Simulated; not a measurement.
# LiBr (model cell, started as zinc blende): heat capacity C_V against temperature, fitted and tested on a withheld row

System: LiBr (model cell, started as zinc blende), 1 Li and 1 Br in the cell, space group F-43m. Cell as run: a = 4.106, b = 4.106, c = 4.106 Å, angles 60.0, 60.0, 60.0°, 2 atoms. From the study “LiBr (model cell, started as zinc blende): phonons and vibrational spectra”.

Method: DFT PBEsol, scalar-relativistic, plane waves, PAW. Settings shared by all rows: cutoff 420 eV, 8×8×8 k-mesh, 4×4×4 q-mesh, fixed occupations. The program's warnings: phonon interpolation lacks quadrupole term. Without the field, the optical modes at Γ form one degenerate level at 291 cm⁻¹. With the macroscopic field of the longitudinal modes the top of the zone-centre spectrum lies at 377 cm⁻¹, against 291 cm⁻¹ without it. The starting cell was built on a prototype and not taken from a measurement, so the phase need not exist. These are harmonic frequencies at zero temperature: anharmonic shifts, linewidths and thermal expansion are left out.

Harmonic thermodynamic functions per atom, from the density of states. Interpolated from a 4×4×4 q mesh.

Computed values, one withheld:

| temperature (K) | heat capacity C_V (J/mol-atom/K) |
| --- | --- |
| 0 | 0.00 |
| 50 | 9.19 |
| 100 | 14.38 |
| 200 | 20.53 |
| 300 | 22.72 |
| 400 | 23.63 |
| 500 | ? |
| 600 | 24.34 |
| 700 | 24.50 |
| 800 | 24.60 |
| 900 | 24.67 |
| 1000 | 24.72 |

**Question.** Fit the rows given and predict the heat capacity C_V at temperature = 500 K.

**Law.** At high temperature the harmonic heat capacity approaches 3R as C_V = 3R (1 − Θ²/20T² + b/T⁴), a parabola in 1/T², with Θ the second-moment Debye temperature. Only rows above 0.85 × 3R are used. In symbols, C_V = c0 + c1 w + c2 w², w = 10⁴/T², with heat capacity C_V in J/mol-atom/K.

**Fit.** Least squares on 7 rows gives c0 = 24.9421, c1 = -22.2286 and c2 = 20.0452.

| temperature (K) | w | computed | fit | computed − fit |
| --- | --- | --- | --- | --- |
| 300 | 0.11111 | 22.72 | 22.720 | 0.000 |
| 400 | 0.0625 | 23.63 | 23.631 | -0.001 |
| 600 | 0.027778 | 24.34 | 24.340 | 0.000 |
| 700 | 0.020408 | 24.50 | 24.497 | 0.003 |
| 800 | 0.015625 | 24.60 | 24.600 | 0.000 |
| 900 | 0.012346 | 24.67 | 24.671 | -0.001 |
| 1000 | 0.01 | 24.72 | 24.722 | -0.002 |

The intercept, 24.94, stands against 3R = 24.94 J/(mol K). From the linear term, Θ = √(−20 × 10⁴ c1 / c0) = 422 K.

**Prediction.** At temperature = 500 K, w = 0.04, so the law predicts 24.085 J/mol-atom/K. The computed value is 24.09 J/mol-atom/K, within one unit of its last digit of the prediction. The row lies between fitted rows, so this is an interpolation. The miss is of the size of the rounding of the printed values.

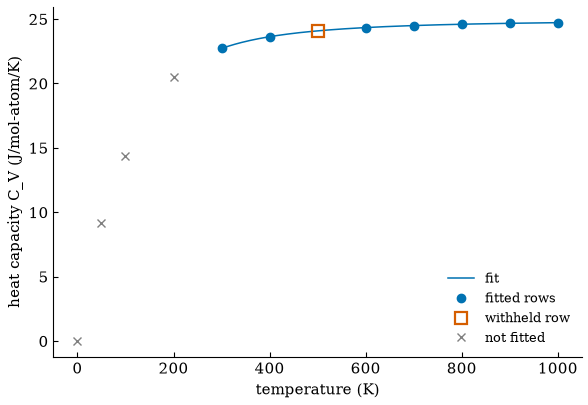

The rows, the fitted law and the withheld row.

Cost of the run (DFPT phonons, PBEsol, LiBr, 2 atoms, k-mesh 8×8×8, cutoff 420 eV, q-mesh 4×4×4): 38 s of wall time on 4 threads of Arm Neoverse V2, shared host.

[Hosts, paths, dates, database ids (printed as entryN), source tags and the programs' standing remarks are cut or masked in the printed files.]
